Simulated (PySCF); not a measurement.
# C$_{3}$H$_{8}$FNSi: one change and its effect

System: C$_{3}$H$_{8}$FNSi.
Method of the first run: GIAO PBE0/6-31G* NMR shielding, non-relativistic, gas phase (PySCF 2.14.0).

The geometry comes from this level: PBE0-D3(BJ)/def2-SVP. Text and figures count atoms from 1; the logs count them from 0 in places.

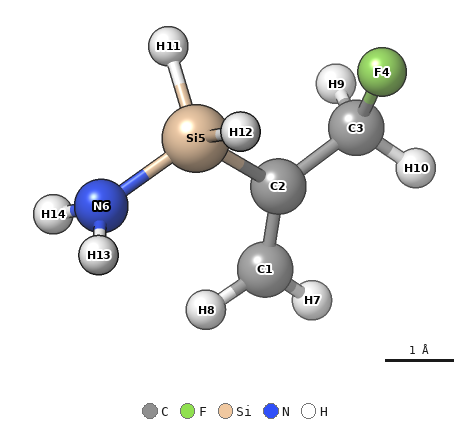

**Figure 1.** The structure (ball-and-stick view, seen at a tilt; atoms are numbered from 1 in the order of the input). Bond lengths as drawn: C–C 1.34 to 1.50 Å, C–F 1.38 Å, C–H 1.09 to 1.11 Å, C–Si 1.89 Å, H–N 1.01 Å, H–Si 1.49 to 1.50 Å and N–Si 1.73 Å.

**Input file, the first run**
```
{"job": {"kind": "nmr", "xc": "PBE0", "basis": "6-31G*", "pop": true}, "charge": 0, "multiplicity": 1}
C     -0.810696     1.125039    -0.228148
C     -0.713461    -0.208972    -0.191078
C     -1.893563    -1.100335    -0.416709
F     -1.743316    -2.275626     0.290366
Si     0.961843    -1.034170     0.119660
N      2.265352     0.096980     0.120185
H     -1.765319     1.642145    -0.388342
H      0.078227     1.752199    -0.104528
H     -1.972870    -1.364969    -1.487478
H     -2.840582    -0.624291    -0.108207
H      1.166371    -2.050354    -0.958847
H      0.966880    -1.693279     1.456985
H      2.585391     0.541734     0.970270
H      2.578775     0.583269    -0.709829
```

The first line tells a small driver script what to run in PySCF; the rest is the geometry in Å.

Launched with:
```bash
OMP_NUM_THREADS=1 python <driver script> task.json out
```

Hardware: 1 CPU thread, shared host.

**Output (the first run)**
```
coarse grid: 11992 points
cycle   1  E = -562.7220802090  dE =  4.632e-01  |g| = 6.166e-01  |ddm| = 3.282e+00
cycle   2  E = -562.6787249729  dE =  4.336e-02  |g| = 7.953e-01  |ddm| = 1.164e+00
cycle   3  E = -562.7978853175  dE = -1.192e-01  |g| = 6.891e-02  |ddm| = 6.874e-01
cycle   4  E = -562.7988020989  dE = -9.168e-04  |g| = 3.103e-02  |ddm| = 9.593e-02
cycle   5  E = -562.7990319344  dE = -2.298e-04  |g| = 1.011e-02  |ddm| = 3.574e-02
cycle   6  E = -562.7990552016  dE = -2.327e-05  |g| = 3.204e-03  |ddm| = 1.038e-02
cycle   7  E = -562.7990580629  dE = -2.861e-06  |g| = 4.828e-04  |ddm| = 3.541e-03
final grid: 111128 points
cycle   8  E = -562.7541997668  dE = -1.799e-05  |g| = 9.293e-03  |ddm| = 1.838e-02
cycle   9  E = -562.7541868923  dE =  1.287e-05  |g| = 1.246e-02  |ddm| = 1.792e-02
cycle  10  E = -562.7542192334  dE = -3.234e-05  |g| = 8.462e-04  |ddm| = 1.002e-02
cycle  11  E = -562.7542193908  dE = -1.574e-07  |g| = 1.333e-04  |ddm| = 9.640e-04
cycle  12  E = -562.7542193936  dE = -2.855e-09  |g| = 6.520e-05  |ddm| = 1.723e-04
cycle  13  E = -562.7542193945  dE = -8.905e-10  |g| = 2.689e-05  |ddm| = 7.067e-05
converged SCF energy = -562.7542193945

GIAO shielding tensors (ppm)
atom      isotropic    diamagn.    paramagn.     s11        s22        s33       span
  0 C       72.992     259.099    -186.107    -33.118     77.345    174.748    207.867
  1 C       49.678     252.734    -203.056    -46.978     34.790    161.222    208.199
  2 C      111.557     244.171    -132.614     78.436     97.140    159.095     80.659
  3 F      430.265     471.862     -41.598    394.850    425.685    470.258     75.408
  4 Si     438.234     882.585    -444.352    387.977    434.382    492.341    104.364
  5 N      265.650     321.461     -55.811    236.942    261.831    298.177     61.235
  6 H       26.395      30.706      -4.312     23.709     25.911     29.564      5.856
  7 H       26.418      33.054      -6.636     23.759     25.109     30.387      6.628
  8 H       26.698      27.915      -1.217     23.331     27.137     29.625      6.294
  9 H       26.907      28.140      -1.233     22.804     27.444     30.473      7.670
 10 H       26.645      29.681      -3.036     22.235     26.485     31.217      8.982
 11 H       26.803      29.917      -3.113     22.706     26.588     31.116      8.410
 12 H       32.131      30.254       1.877     25.216     27.498     43.679     18.463
 13 H       32.479      30.494       1.984     25.480     28.029     43.926     18.446
```

For the second run the input was changed thus:
```diff
-"basis": "6-31G*"
+"basis": "aug-cc-pVDZ"
```

What does this change do to the results?

The total energy of the second run is 41.8 kcal/mol lower, which measures the change of settings and not a stability. The HOMO goes from −6.98 to −7.27 eV. The LUMO goes from 0.04 to −0.56 eV. The dipole moment goes from 2.74 to 2.60 D. Of all shieldings, the largest change is that of F4, by −12.1 ppm. Diffuse functions give room to the loosely bound empty orbitals, which lowers the LUMO. The number of SCF iterations is the same. The basis functions go from 104 to 214.

**Output (the second run)**
```
coarse grid: 11992 points
cycle   1  E = -562.7400035171  dE =  4.827e-01  |g| = 5.733e-01  |ddm| = 1.090e+01
cycle   2  E = -562.6883508675  dE =  5.165e-02  |g| = 7.807e-01  |ddm| = 2.662e+00
cycle   3  E = -562.8074795088  dE = -1.191e-01  |g| = 6.699e-02  |ddm| = 1.283e+00
cycle   4  E = -562.8082865500  dE = -8.070e-04  |g| = 3.055e-02  |ddm| = 2.132e-01
cycle   5  E = -562.8085194431  dE = -2.329e-04  |g| = 7.909e-03  |ddm| = 1.024e-01
cycle   6  E = -562.8085314495  dE = -1.201e-05  |g| = 3.815e-03  |ddm| = 2.299e-02
cycle   7  E = -562.8085353554  dE = -3.906e-06  |g| = 4.971e-04  |ddm| = 8.731e-03
final grid: 111128 points
cycle   8  E = -562.8207557957  dE = -2.604e-05  |g| = 8.953e-03  |ddm| = 1.940e-01
cycle   9  E = -562.8207421278  dE =  1.367e-05  |g| = 1.226e-02  |ddm| = 5.176e-02
cycle  10  E = -562.8207741301  dE = -3.200e-05  |g| = 9.870e-04  |ddm| = 2.387e-02
cycle  11  E = -562.8207743368  dE = -2.067e-07  |g| = 1.881e-04  |ddm| = 2.575e-03
cycle  12  E = -562.8207743434  dE = -6.561e-09  |g| = 5.685e-05  |ddm| = 5.916e-04
cycle  13  E = -562.8207743440  dE = -5.862e-10  |g| = 3.040e-05  |ddm| = 1.784e-04
converged SCF energy = -562.8207743440

GIAO shielding tensors (ppm)
atom      isotropic    diamagn.    paramagn.     s11        s22        s33       span
  0 C       72.610     219.781    -147.172    -35.581     74.803    178.606    214.187
  1 C       40.351     194.046    -153.695    -60.407     21.037    160.422    220.829
  2 C      110.484     229.498    -119.013     73.431     96.497    161.525     88.093
  3 F      418.135     477.779     -59.644    390.659    402.303    461.442     70.784
  4 Si     449.535     893.253    -443.717    396.414    444.935    507.257    110.843
  5 N      271.584     284.312     -12.728    246.375    266.963    301.413     55.037
  6 H       25.303      38.132     -12.828     22.442     25.021     28.446      6.004
  7 H       25.286      33.587      -8.301     22.418     24.208     29.231      6.812
  8 H       25.966      28.976      -3.010     22.698     26.365     28.836      6.138
  9 H       26.197      32.493      -6.296     22.466     26.535     29.590      7.125
 10 H       26.196      26.295      -0.099     21.979     25.893     30.716      8.737
 11 H       26.336      26.405      -0.069     22.303     26.123     30.583      8.280
 12 H       31.183      31.633      -0.450     24.586     26.571     42.392     17.806
 13 H       31.521      31.720      -0.199     24.949     26.901     42.714     17.765
```

**The two runs side by side**

| quantity | the first run | the second run |
| --- | --- | --- |
| outcome | converged | converged |
| total energy (hartree) | −562.754219 | −562.820774 |
| HOMO (eV) | −6.98 | −7.27 |
| LUMO (eV) | 0.04 | −0.56 |
| dipole moment (D) | 2.74 | 2.60 |
| shielding of C2 (ppm) | 49.7 | 40.4 |
| shielding of C3 (ppm) | 111.6 | 110.5 |
| shielding of F4 (ppm) | 430.3 | 418.1 |
| shielding of Si5 (ppm) | 438.2 | 449.5 |
| shielding of N6 (ppm) | 265.7 | 271.6 |
| shielding of H7 (ppm) | 26.4 | 25.3 |
| shielding of H8 (ppm) | 26.4 | 25.3 |
| SCF iterations | 13 | 13 |
| basis functions | 104 | 214 |
| wall time (shared host) | 13 s | 29 s |

Hardware for the timed runs behind this: one thread of AMD EPYC 7R43. The machines were shared with other jobs.
